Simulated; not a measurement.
# Layer-resolved density of states of W₂CO₂ MXene under honeycomb AlN

The density of states of W₂CO₂ MXene under honeycomb AlN, projected onto the atoms of each layer (RPBE-D3(BJ), 18 × 18 k-points in the plane). Symbols along the top name the layers, the dashed line is the Fermi level. The brightest or darkest 1 % of values share one colour.

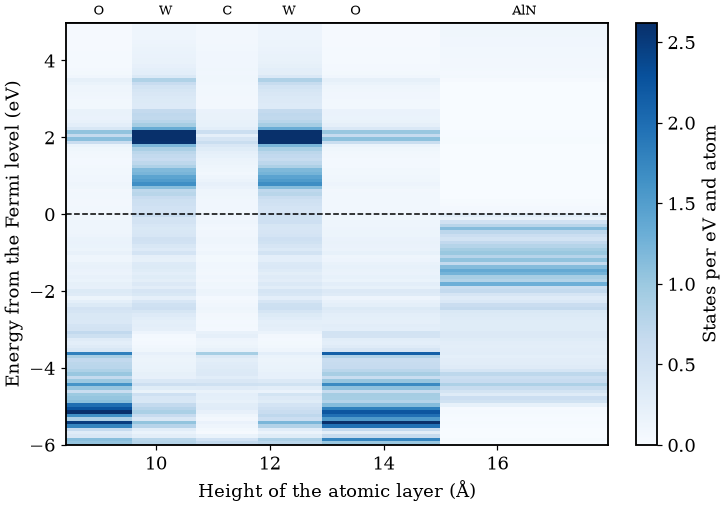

Within 1 eV of the Fermi level the W layers at 10.2 and 12.3 Å have the most states, 0.68 per eV and atom, and several layers, among them the O one at 9.0 Å, the fewest, 0.11. Spin–orbit coupling is left out. Both sheets share one cell in the plane, so at least one of them is strained.

Values given without a source come from calculations.

The run (SCF, bands and DOS, RPBE-D3(BJ), AlW2CNO2, 7 atoms, k-mesh 18×18×1, cutoff 420 eV) took 65 s on 4 threads of Arm Neoverse N1, shared host.
